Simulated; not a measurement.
# Offsets and T(E) for GaN/AlN, part 3 of 5

Aim: the band alignment of GaN/AlN and what a thin layer of the second crystal passes. The lead is GaN zinc blende(001) and the layer set into it AlN zinc blende(001), on a common net of side 3.111 Å (-3.3 % and +0.0 % against typed lattice constants near PBE's). Layer spacings come from each crystal relaxed along the normal on that net, and the joins take bond lengths estimated from both crystals. The first steps treat the bulk crystals alone. PBEsol has lattice constants of its own, so the true strain differs. A measured valence offset exists (0.60 eV, GaN higher) and is compared at the end.

PBEsol DFT, plane waves, PAW files (the session's first sound run).

So far. Step 5 (The bulk crystal and its band edges, strain -0.0001 …): The searched edges give 3.13 eV, as on the mesh. Step 6 (T(E) of the stack, stack GaN 16 / AlN 2, barrier …): At the listed wavevectors the lead's channels close after +0.04 eV and open again at +1.86 eV (grid energies). At +2.06 eV, 0.2 eV over the upper of these grid energies, the mean transmission is 0.72, and at -0.16 eV it is 0.53. In the worse lead the potential repeats within 1.3 meV, which the program lets pass.

**7. T(E) of the stack, stack GaN 16 / AlN 4, barrier thickness 4.39 Å**

Level of this step: PBEsol DFT, plane waves, PAW files; ballistic transmission by layer matching, the first crystal as both leads.

System of this step: GaN (16) / AlN (4). The cell holds 20 atoms: 8 Ga, 10 N and 2 Al. Its edges and angles: a = 3.111 Å, b = 3.111 Å, c = 22.762 Å, α = 90.0°, β = 90.0°, γ = 90.0°. Regions: 0: GaN, 16 atoms (8 Ga and 8 N); 1: AlN, 4 atoms (2 Al and 2 N). The structure's axis is c.

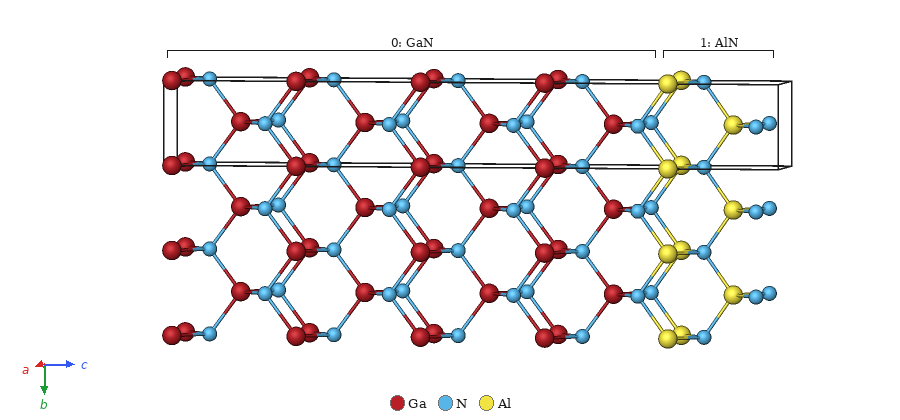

The cell of this step (gallium red, nitrogen blue, aluminium yellow). 1×3×1 cells are drawn. Some periodic images of atoms are drawn too.

A thicker layer on the same net, with the same lead.

input.yaml reads:

```yaml
crystal:
  lattice:
    - [3.111, 0.0, 0.0]
    - [0.0, 3.111, 0.0]
    - [0.0, 0.0, 22.7618439862]
  atoms:
    - { symbol: Ga, position: [0.0, 0.0, 0.0] }
    - { symbol: "N", position: [0.5, 0.0, 0.0505453287] }
    - { symbol: Ga, position: [0.5, 0.5, 0.1010906574] }
    - { symbol: "N", position: [0.0, 0.5, 0.1516359861] }
    - { symbol: Ga, position: [0.0, 0.0, 0.2021813147] }
    - { symbol: "N", position: [0.5, 0.0, 0.2527266434] }
    - { symbol: Ga, position: [0.5, 0.5, 0.3032719721] }
    - { symbol: "N", position: [0.0, 0.5, 0.3538173008] }
    - { symbol: Ga, position: [0.0, 0.0, 0.4043626295] }
    - { symbol: "N", position: [0.5, 0.0, 0.4549079582] }
    - { symbol: Ga, position: [0.5, 0.5, 0.5054532869] }
    - { symbol: "N", position: [0.0, 0.5, 0.5559986155] }
    - { symbol: Ga, position: [0.0, 0.0, 0.6065439442] }
    - { symbol: "N", position: [0.5, 0.0, 0.6570892729] }
    - { symbol: Ga, position: [0.5, 0.5, 0.7076346016] }
    - { symbol: "N", position: [0.0, 0.5, 0.7581799303] }
    - { symbol: Al, position: [0.0, 0.0, 0.806994593] }
    - { symbol: "N", position: [0.5, 0.0, 0.8548075008] }
    - { symbol: Al, position: [0.5, 0.5, 0.9026204085] }
    - { symbol: "N", position: [0.0, 0.5, 0.9504333162] }
kpoints:
  mp_grid: { grid: [8, 8, 1] }
scf:
  occupations: { method: fixed }
  max_iter: 120
hamiltonian:
  xc: pbesol
output:
  eigenvalues: true
  transmission:
    leads: [[7, 9]]
    kpoints: [[0.0, 0.0]]
    e_range: [-1.5, 3.8]
    de: 0.07
  write_potential: true
  write_density: true
  volumetric_format: npy
  elf: true
```

Launch:

```sh
> dft run input.yaml --threads 8 --pin off --max-ram 16384MiB --backend cpu --events-out ev --progress --plain --runs-dir out
```

Numbers of over 12 decimals in the logs are rounded to 6 here.

Output:

```text
[...]
Crystal: 20 atoms, lattice volume = 220.296 Å³
Basis set: ecut = 420 eV, 4365 PW (Γ)
Bands: 100, of which v1, the nominal top of the filled ones, is band 80 counted from 1 (79 counted from 0)
Symmetry: 4 space group operations
[...]
k-points: 25 of 64
[...]
SCF iter   1: F=—  HF=-34794.436164 eV  |F-HF|=—  |Δ(HF+E_count)|=         —  Δρ=1.17e-2  dr2=3.19e-1  ethr=1.77e-3  ⟨swp⟩=4.9  Hψ=7952  notcnv=0  defer=430
[...]
SCF iter   8: F=-34794.345138 eV  HF=-34794.345138 eV  |F-HF|=4.56e-9  |Δ(HF+E_count)|=   2.64e-8  Δρ=2.25e-6  dr2=7.03e-9  ethr=6.25e-11  ⟨swp⟩=13.6  Hψ=11173  notcnv=0
SCF 1 converged in 8 iterations: F = -34794.345138 eV  dr2 = 7.03e-9
[...]
transmission: 3 of 29 steps passed
transmission: 19 of 29 steps passed
transmission: 29 of 29 steps passed
SCF converged after 8 iterations
Free energy (F): -34794.345138 eV
[...]
Internal energy: -34794.345138 eV  (E = F + TS)
E sigma→0 (E₀):  -34794.345138 eV
Fermi energy:    9.518762 eV
[...]
--- Band table (eV; the first three rows and the last of 25) ---
  k-point 0: bands = [... 76 lower, 9.2542, 9.2590, 9.5173, 9.5188, 11.5134, 12.4426, 12.5025, 12.7080, ... 16 higher]
  k-point 1: bands = [... 76 lower, 9.1102, 9.1772, 9.2494, 9.4866, 12.3604, 12.8716, 13.0918, 13.1418, ... 16 higher]
  k-point 2: bands = [... 76 lower, 8.7355, 8.9690, 9.1882, 9.3636, 13.5719, 13.6398, 13.8775, 14.2143, ... 16 higher]
  k-point 24: bands = [... 76 lower, 6.6158, 6.6209, 6.6282, 6.6470, 12.2770, 12.4297, 13.1299, 13.2794, ... 16 higher]
--- Transmission ---
  basis      : 89 plane waves across, 29 finite elements along
  points     : 1, as listed
[...]
channels       : 0.000000e0 a spin
[...]
slowest decay  : 0.1469 /Å at (0.0000, 0.0000)
  junction   : crystal 0 to crystal 0, 9.14 to 29.60 Å
    transmission   : 0.000000e0 a spin
[...]
```

It took 19 s on 8 threads of Arm Neoverse N1, shared host; peak memory 1.3 GiB; 2.3 min of CPU time.

Numbers from this step:

```
free energy                      : -34794.3451 eV
Fermi energy                     : 9.519 eV
gap on the k-mesh                : 1.995 eV
potential step in the lower lead : 1.4 meV
```

One spin. The transmission, mean over the listed wavevectors by energy, zero at the highest filled level on the SCF mesh:

| energy (eV) | transmission, mean over the listed wavevectors |
| --- | --- |
| -1.5000 | 1.95 |
| -1.2200 | 1.44 |
| -1.0100 | 1.15 |
| -0.7300 | 0.879 |
| -0.5200 | 0.711 |
| -0.2400 | 0.368 |
| -0.0300 | 0.0281 |
| 0.2500 | 0 |
| 0.5300 | 0 |
| 0.7400 | 0 |
| 1.0200 | 0 |
| 1.2300 | 0 |
| 1.5100 | 0 |
| 1.7200 | 0 |
| 2.0000 | 0.278 |
| 2.2800 | 0.485 |
| 2.4900 | 0.574 |
| 2.7700 | 0.658 |
| 2.9800 | 0.714 |
| 3.2600 | 0.763 |
| 3.4700 | 0.908 |
| 3.7500 | 1.58 |

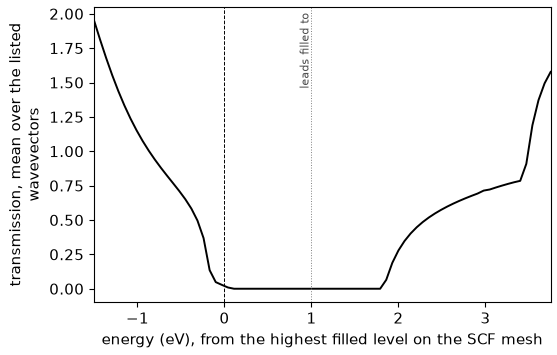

Transmission, mean over the listed wavevectors against energy.

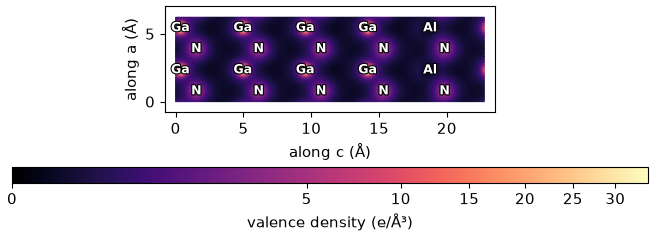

Valence density in the ca plane at fractional y = 0.000, with atoms of Ga and N and Al within 0.2 Å of it. It is the smooth field of the valence electrons, not physical close to the nuclei. The map starts off the cell's origin, so that atoms lie inside it. The colour scale is stretched toward low values.

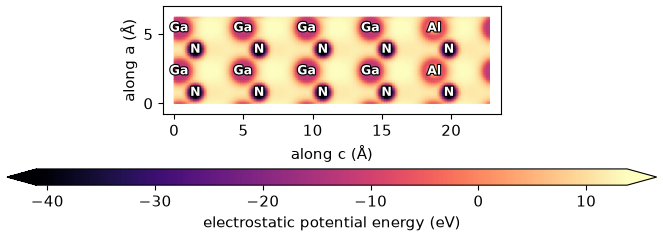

Electrostatic potential energy in the ca plane at fractional y = 0.000, with atoms of Ga and N and Al within 0.2 Å of it. With pseudopotentials it is smooth inside the atoms' cores, unlike the true potential. The map starts off the cell's origin, so that atoms lie inside it.

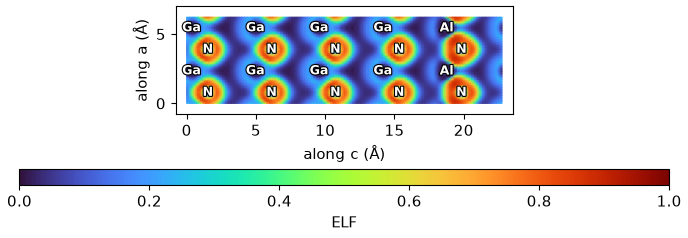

ELF in the ca plane at fractional y = 0.000, with atoms of Ga and N and Al within 0.2 Å of it. It is the smooth field of the valence electrons, not physical close to the nuclei. The map starts off the cell's origin, so that atoms lie inside it.

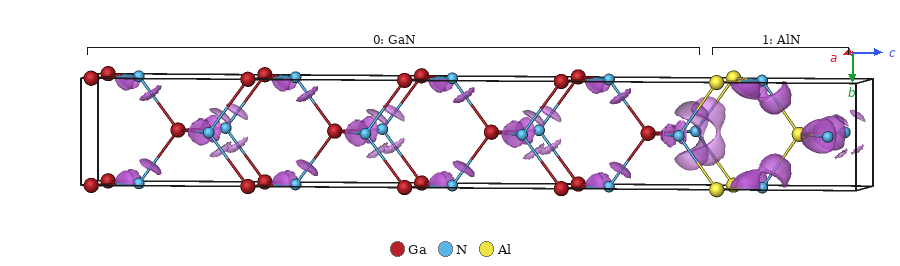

Surface of ELF = 0.82.

At the listed wavevectors the lead's channels close after +0.04 eV and open again at +1.86 eV (grid energies). At +2.06 eV, 0.2 eV over the upper of these grid energies, the mean transmission is 0.34, and at -0.16 eV it is 0.12. In the worse lead the potential repeats within 1.4 meV, which the program lets pass.

**8. Transmission through the layer, stack GaN 16 / AlN 8, barrier thickness 8.75 Å**

System of this step: GaN (16) / AlN (8). The cell holds 24 atoms: 8 Ga, 12 N and 4 Al. Cell: a = 3.111 Å, b = 3.111 Å, c = 27.115 Å, α = 90.0°, β = 90.0°, γ = 90.0°. Regions: 0: GaN, 16 atoms (8 Ga and 8 N); 1: AlN, 8 atoms (4 Al and 4 N). The structure's axis is c.

A thicker layer on the same net, with the same lead.

input.yaml reads:

```yaml
crystal:
  lattice:
    - [3.111, 0.0, 0.0]
    - [0.0, 3.111, 0.0]
    - [0.0, 0.0, 27.1150837711]
  atoms:
    - { symbol: Ga, position: [0.0, 0.0, 0.0] }
    - { symbol: "N", position: [0.5, 0.0, 0.0424304382] }
    - { symbol: Ga, position: [0.5, 0.5, 0.0848608764] }
    - { symbol: "N", position: [0.0, 0.5, 0.1272913145] }
    - { symbol: Ga, position: [0.0, 0.0, 0.1697217527] }
    - { symbol: "N", position: [0.5, 0.0, 0.2121521909] }
    - { symbol: Ga, position: [0.5, 0.5, 0.2545826291] }
    - { symbol: "N", position: [0.0, 0.5, 0.2970130673] }
    - { symbol: Ga, position: [0.0, 0.0, 0.3394435055] }
    - { symbol: "N", position: [0.5, 0.0, 0.3818739436] }
    - { symbol: Ga, position: [0.5, 0.5, 0.4243043818] }
    - { symbol: "N", position: [0.0, 0.5, 0.46673482] }
    - { symbol: Ga, position: [0.0, 0.0, 0.5091652582] }
    - { symbol: "N", position: [0.5, 0.0, 0.5515956964] }
    - { symbol: Ga, position: [0.5, 0.5, 0.5940261346] }
    - { symbol: "N", position: [0.0, 0.5, 0.6364565727] }
    - { symbol: Al, position: [0.0, 0.0, 0.6774341979] }
    - { symbol: "N", position: [0.5, 0.0, 0.7175708965] }
    - { symbol: Al, position: [0.5, 0.5, 0.7577075952] }
    - { symbol: "N", position: [0.0, 0.5, 0.7978442938] }
    - { symbol: Al, position: [0.0, 0.0, 0.8379809925] }
    - { symbol: "N", position: [0.5, 0.0, 0.8781176911] }
    - { symbol: Al, position: [0.5, 0.5, 0.9182543898] }
    - { symbol: "N", position: [0.0, 0.5, 0.9583910884] }
kpoints:
  mp_grid: { grid: [8, 8, 1] }
scf:
  occupations: { method: fixed }
  max_iter: 120
hamiltonian:
  xc: pbesol
output:
  eigenvalues: true
  transmission:
    leads: [[7, 9]]
    kpoints: [[0.0, 0.0]]
    e_range: [-1.5, 3.8]
    de: 0.07
  write_potential: true
  write_density: true
  volumetric_format: npy
```

Output:

```text
[...]
Crystal: 24 atoms, lattice volume = 262.428 Å³
Basis set: ecut = 420 eV, 5163 PW (Γ)
Bands: 112, of which v1, the nominal top of the filled ones, is band 88 counted from 1 (87 counted from 0)
Symmetry: 4 space group operations
[...]
k-points: 25 of 64
[...]
k-point 24: bands = [... 84 lower, 6.3717, 6.3782, 6.3785, 6.4014, 11.7721, 11.9078, 12.6960, 12.7043, ... 20 higher]
--- Transmission ---
  basis      : 89 plane waves across, 36 finite elements along
  points     : 1, as listed
[...]
channels       : 0.000000e0 a spin
[...]
slowest decay  : 0.1470 /Å at (0.0000, 0.0000)
  junction   : crystal 0 to crystal 0, 9.14 to 33.95 Å
    transmission   : 0.000000e0 a spin
[...]
[key lines of the parts left out:]
SCF converged after 8 iterations
Free energy (F): -36606.170997 eV
Fermi energy:    9.232041 eV
```

Elapsed: 26 s, on 8 threads; peak memory 1.6 GiB.

One spin. The transmission, mean over the listed wavevectors by energy, zero at the highest filled level on the SCF mesh:

| energy (eV) | transmission, mean over the listed wavevectors |
| --- | --- |
| -1.500 | 2.11 |
| -1.360 | 2.46 |
| -1.010 | 0.463 |
| -0.520 | 0.140 |
| -0.030 | 2.8e-4 |
| 0.530 | 0 |
| 1.020 | 0 |
| 1.510 | 0 |
| 2.000 | 0.0367 |
| 2.490 | 0.174 |
| 2.980 | 0.354 |
| 3.470 | 0.897 |

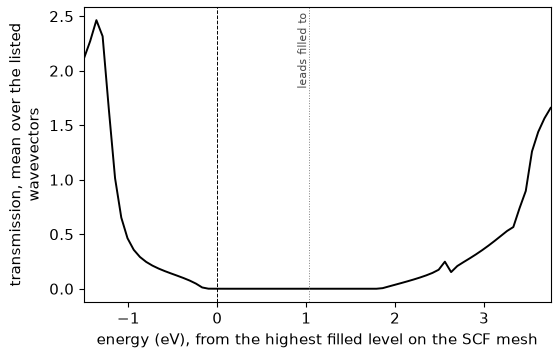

Transmission, mean over the listed wavevectors, plotted against energy.

At the listed wavevectors the lead's channels close after +0.04 eV and open again at +1.86 eV (grid energies). At +2.06 eV, 0.2 eV over the upper of these grid energies, the mean transmission is 0.050, and at -0.16 eV it is 0.010. In the worse lead the potential repeats within 1.2 meV, which the program lets pass.

**9. Transmission through the layer, stack GaN 16 / AlN 10, barrier thickness 10.92 Å**

System of this step: GaN (16) / AlN (10). The cell holds 26 atoms: 8 Ga, 13 N and 5 Al. Its edges and angles: a = 3.111 Å, b = 3.111 Å, c = 29.374 Å, α = 87.0°, β = 87.0°, γ = 90.0°. Regions: 0: GaN, 16 atoms (8 Ga and 8 N); 1: AlN, 10 atoms (5 Al and 5 N). The structure's axis is c.

A thicker layer on the same net, with the same lead.

input.yaml reads:

```yaml
crystal:
  lattice:
    - [3.111, 0.0, 0.0]
    - [0.0, 3.111, 0.0]
    - [1.5555, 1.5555, 29.2917036636]
  atoms:
    - { symbol: Ga, position: [0.0, 0.0, 0.0] }
    - { symbol: "N", position: [0.4803612501, -0.0196387499, 0.0392774998] }
    - { symbol: Ga, position: [0.4607225002, 0.4607225002, 0.0785549997] }
    - { symbol: "N", position: [-0.0589162498, 0.4410837502, 0.1178324995] }
    - { symbol: Ga, position: [-0.0785549997, -0.0785549997, 0.1571099993] }
    - { symbol: "N", position: [0.4018062504, -0.0981937496, 0.1963874992] }
    - { symbol: Ga, position: [0.3821675005, 0.3821675005, 0.235664999] }
    - { symbol: "N", position: [-0.1374712494, 0.3625287506, 0.2749424988] }
    - { symbol: Ga, position: [-0.1571099993, -0.1571099993, 0.3142199987] }
    - { symbol: "N", position: [0.3232512507, -0.1767487493, 0.3534974985] }
    - { symbol: Ga, position: [0.3036125008, 0.3036125008, 0.3927749983] }
    - { symbol: "N", position: [-0.2160262491, 0.2839737509, 0.4320524982] }
    - { symbol: Ga, position: [-0.235664999, -0.235664999, 0.471329998] }
    - { symbol: "N", position: [0.2446962511, -0.2553037489, 0.5106074978] }
    - { symbol: Ga, position: [0.2250575012, 0.2250575012, 0.5498849977] }
    - { symbol: "N", position: [-0.2945812488, 0.2054187512, 0.5891624975] }
    - { symbol: Al, position: [-0.3135475703, -0.3135475703, 0.6270951405] }
    - { symbol: "N", position: [0.1678753275, -0.3321246725, 0.6642493449] }
    - { symbol: Al, position: [0.1492982253, 0.1492982253, 0.7014035494] }
    - { symbol: "N", position: [-0.3692788769, 0.1307211231, 0.7385577538] }
    - { symbol: Al, position: [-0.3878559791, -0.3878559791, 0.7757119583] }
    - { symbol: "N", position: [0.0935669187, -0.4064330813, 0.8128661627] }
    - { symbol: Al, position: [0.0749898164, 0.0749898164, 0.8500203671] }
    - { symbol: "N", position: [-0.4435872858, 0.0564127142, 0.8871745716] }
    - { symbol: Al, position: [-0.462164388, -0.462164388, 0.924328776] }
    - { symbol: "N", position: [0.0192585098, -0.4807414902, 0.9614829804] }
kpoints:
  mp_grid: { grid: [8, 8, 1] }
scf:
  occupations: { method: fixed }
  max_iter: 120
hamiltonian:
  xc: pbesol
output:
  eigenvalues: true
  transmission:
    leads: [[7, 9]]
    kpoints: [[0.0, 0.0]]
    e_range: [-1.5, 3.8]
    de: 0.07
  write_potential: true
  write_density: true
  volumetric_format: npy
```

Output:

```text
[...]
Crystal: 26 atoms, lattice volume = 283.495 Å³
Basis set: ecut = 420 eV, 5573 PW (Γ)
Bands: 118, of which v1, the nominal top of the filled ones, is band 92 counted from 1 (91 counted from 0)
Symmetry: 1 space group operations
k-points: 34 of 64 (time reversal used)
[...]
k-point 33: bands = [... 88 lower, 6.2535, 6.2671, 6.2889, 6.2947, 11.6361, 11.6746, 12.2385, 12.4155, ... 22 higher]
--- Transmission ---
  basis      : 89 plane waves across, 38 finite elements along
  points     : 1, as listed
[...]
channels       : 0.000000e0 a spin
[...]
slowest decay  : 0.1471 /Å at (0.0000, 0.0000)
  junction   : crystal 0 to crystal 0, 9.14 to 36.13 Å
    transmission   : 0.000000e0 a spin
[...]
[key lines of the parts left out:]
SCF converged after 8 iterations
Free energy (F): -37512.084007 eV
Fermi energy:    9.122434 eV
```

It took 40 s on 8 threads; peak memory 2 GiB; 5.1 min of CPU time.

At the listed wavevectors the lead's channels close after +0.04 eV and open again at +1.86 eV (grid energies). At +2.06 eV, 0.2 eV over the upper of these grid energies, the mean transmission is 0.017, and at -0.16 eV it is 0.0036. In the worse lead the potential repeats within 1.1 meV, which the program lets pass.

**10. Transmission through the layer, stack GaN 16 / AlN 12, barrier thickness 13.1 Å**

System of this step: GaN (16) / AlN (12). The cell holds 28 atoms: 8 Ga, 14 N and 6 Al. Cell: a = 3.111 Å, b = 3.111 Å, c = 31.468 Å, α = 90.0°, β = 90.0°, γ = 90.0°. Regions: 0: GaN, 16 atoms (8 Ga and 8 N); 1: AlN, 12 atoms (6 Al and 6 N). The structure's axis is c.

A thicker layer on the same net, with the same lead.

input.yaml reads:

```yaml
crystal:
  lattice:
    - [3.111, 0.0, 0.0]
    - [0.0, 3.111, 0.0]
    - [0.0, 0.0, 31.468323556]
  atoms:
    - { symbol: Ga, position: [0.0, 0.0, 0.0] }
    - { symbol: "N", position: [0.5, 0.0, 0.0365607301] }
    - { symbol: Ga, position: [0.5, 0.5, 0.0731214603] }
    - { symbol: "N", position: [0.0, 0.5, 0.1096821904] }
    - { symbol: Ga, position: [0.0, 0.0, 0.1462429206] }
    - { symbol: "N", position: [0.5, 0.0, 0.1828036507] }
    - { symbol: Ga, position: [0.5, 0.5, 0.2193643809] }
    - { symbol: "N", position: [0.0, 0.5, 0.255925111] }
    - { symbol: Ga, position: [0.0, 0.0, 0.2924858412] }
    - { symbol: "N", position: [0.5, 0.0, 0.3290465713] }
    - { symbol: Ga, position: [0.5, 0.5, 0.3656073015] }
    - { symbol: "N", position: [0.0, 0.5, 0.4021680316] }
    - { symbol: Ga, position: [0.0, 0.0, 0.4387287618] }
    - { symbol: "N", position: [0.5, 0.0, 0.4752894919] }
    - { symbol: Ga, position: [0.5, 0.5, 0.5118502221] }
    - { symbol: "N", position: [0.0, 0.5, 0.5484109522] }
    - { symbol: Al, position: [0.0, 0.0, 0.5837198474] }
    - { symbol: "N", position: [0.5, 0.0, 0.6183041475] }
    - { symbol: Al, position: [0.5, 0.5, 0.6528884477] }
    - { symbol: "N", position: [0.0, 0.5, 0.6874727478] }
    - { symbol: Al, position: [0.0, 0.0, 0.7220570479] }
    - { symbol: "N", position: [0.5, 0.0, 0.756641348] }
    - { symbol: Al, position: [0.5, 0.5, 0.7912256482] }
    - { symbol: "N", position: [0.0, 0.5, 0.8258099483] }
    - { symbol: Al, position: [0.0, 0.0, 0.8603942484] }
    - { symbol: "N", position: [0.5, 0.0, 0.8949785485] }
    - { symbol: Al, position: [0.5, 0.5, 0.9295628486] }
    - { symbol: "N", position: [0.0, 0.5, 0.9641471488] }
kpoints:
  mp_grid: { grid: [8, 8, 1] }
scf:
  occupations: { method: fixed }
  max_iter: 120
hamiltonian:
  xc: pbesol
output:
  eigenvalues: true
  dos: { projected: true, e_range: [-5, 7], de: 0.05 }
  transmission:
    leads: [[7, 9]]
    kpoints: [[0.0, 0.0]]
    e_range: [-1.5, 3.8]
    de: 0.07
  write_potential: true
  write_density: true
  volumetric_format: npy
checkpoint:
  write: b12.run
  compress: false
  write_wavefunctions: false
```

Output:

```text
[...]
Crystal: 28 atoms, lattice volume = 304.561 Å³
Basis set: ecut = 420 eV, 6001 PW (Γ)
Bands: 124, of which v1, the nominal top of the filled ones, is band 96 counted from 1 (95 counted from 0)
Symmetry: 4 space group operations
[...]
k-points: 25 of 64
[...]
k-point 24: bands = [... 92 lower, 6.1965, 6.1997, 6.2020, 6.2200, 11.4547, 11.5415, 12.1036, 12.2046, ... 24 higher]
--- Transmission ---
  basis      : 89 plane waves across, 44 finite elements along
  points     : 1, as listed
[...]
channels       : 0.000000e0 a spin
[...]
slowest decay  : 0.1471 /Å at (0.0000, 0.0000)
  junction   : crystal 0 to crystal 0, 9.14 to 38.31 Å
    transmission   : 0.000000e0 a spin
[...]
[key lines of the parts left out:]
SCF converged after 8 iterations
Free energy (F): -38417.996463 eV
Fermi energy:    9.027922 eV
```

Wall time 38 s (8 threads); peak memory 2 GiB; 4.7 min of CPU time.

At the listed wavevectors the lead's channels close after +0.04 eV and open again at +1.86 eV (grid energies). At +2.06 eV, 0.2 eV over the upper of these grid energies, the mean transmission is 0.0070, and at -0.16 eV it is 0.0013. In the worse lead the potential repeats within 1 meV, which the program lets pass.

(Continued in part 4 of 5.)

[Logs are printed without paths, hosts, clocks, repeated set-up lines and the standing remarks that a program may print on its own settings, such as how far it seeks lower states.]

[Hosts, paths, dates, database ids (printed as entryN), source tags and the programs' standing remarks are cut or masked in the printed files.]
